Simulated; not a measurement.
BClH₂···H₄OSi

```yaml
atoms:
  - { symbol: B, position_ang: [-0.0767, -0.3276, -0.2192] }
  - { symbol: H, position_ang: [-0.4905, -0.6028, 0.8731] }
  - { symbol: Cl, position_ang: [1.5717, -0.8107, -0.6177] }
  - { symbol: H, position_ang: [-0.7709, 0.1445, -1.0832] }
  - { symbol: O, position_ang: [0.2029, 1.8347, 1.2040] }
  - { symbol: Si, position_ang: [1.7313, 2.2256, 1.8398] }
  - { symbol: H, position_ang: [2.6132, 1.0167, 1.9529] }
  - { symbol: H, position_ang: [2.3184, 3.2156, 0.8888] }
  - { symbol: H, position_ang: [1.5896, 2.8471, 3.2005] }
  - { symbol: H, position_ang: [-0.2703, 1.0822, 1.6429] }
```

Not at a stationary point (largest force 0.7 eV/Å).

The calculation used RKS BLYP-D4/def2-SVP.

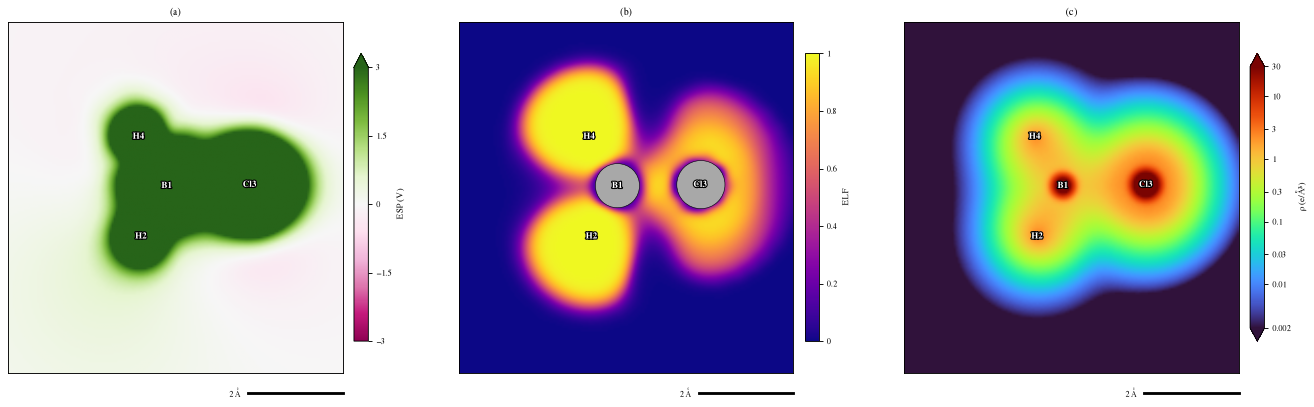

Figure 1. (a) electrostatic potential; (b) ELF; (c) total electron density on the plane of atoms H2, B1 and Cl3. Grey discs cover the atomic cores in the ELF map.

### What does the map show?

The section cuts through B, H and Cl sites.
B–Cl (1.76 Å): ρ is about 1.3 e/Å³ halfway; the ELF peaks at about 0.90 between the atoms; a shared but strongly polarised pair.
B–H (1.20 Å): ρ at the midpoint is about 1.2 e/Å³; the ELF climbs to about 1 towards the hydrogen, as it does in any bond to H (a covalent bond by its length).
The ELF also peaks beside Cl3, away from the bonds: lone-pair regions.
Outside the dense part of the complex the potential is most negative (−0.5 V) near Cl3.

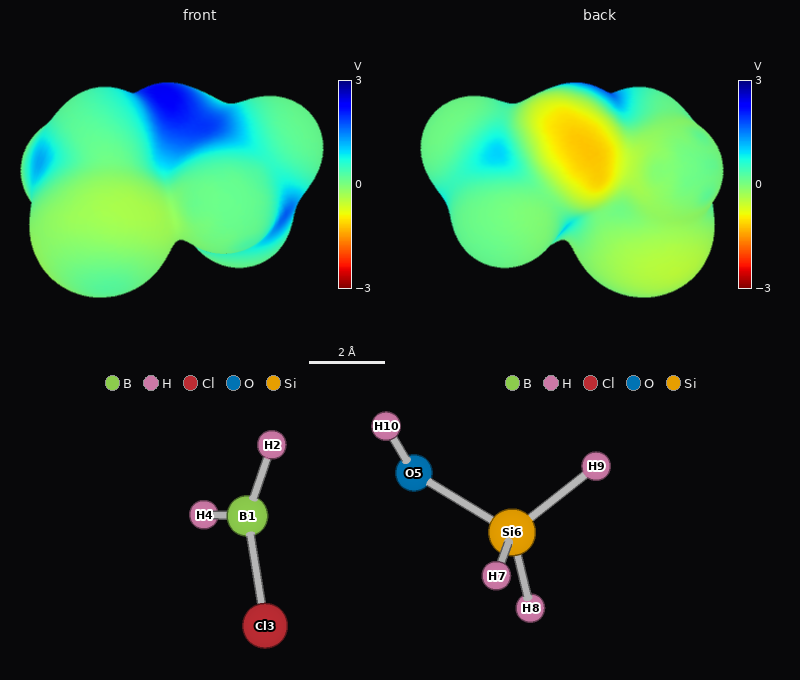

Figure 2. The electrostatic potential painted on the density surface at 0.002 e/bohr³, seen from the front and from behind; red is negative and blue positive. The bare structure is drawn below in the same view.

### Which sites attract a positive test charge, and which a negative one?

A positive charge is drawn to the negative regions and a negative charge to the positive ones. The most negative region (about −1.2 V) lies over O5, the most positive (about +2.2 V) over H10. Cl3 shows a σ-hole: about +0.3 V at the tip opposite its bond, against about −0.2 V on its flanks. O5 is a likely acceptor of a hydrogen bond.

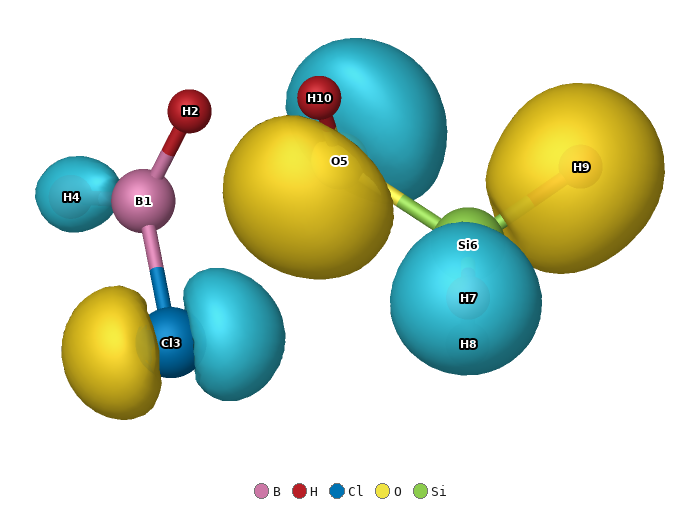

Figure 3. The HOMO−1 at ±0.1 Å⁻³ᐟ² (yellow and cyan are the two phases), seen at a tilt.

### Describe this orbital and give its energy.

By Hirshfeld shares it lies mainly on O5 (about 50 %), Si6 (about 15 %), H9 (about 10 %), Cl3 (about 10 %) and H7 (about 5 %). Its energy is −7.20 eV.

Run time: a run of the BLYP-D4/def2-SVP relaxation behind this (10 atoms in its input) took 24 s on 2 threads of Arm Neoverse V2, with a peak memory of 0.14 GiB. Launch command: `dft run input.yaml --threads 2 --pin off --max-ram 3072MiB --backend cpu --events-out ev --progress --plain --runs-dir out`. The host was shared with other jobs. The program was a development build.
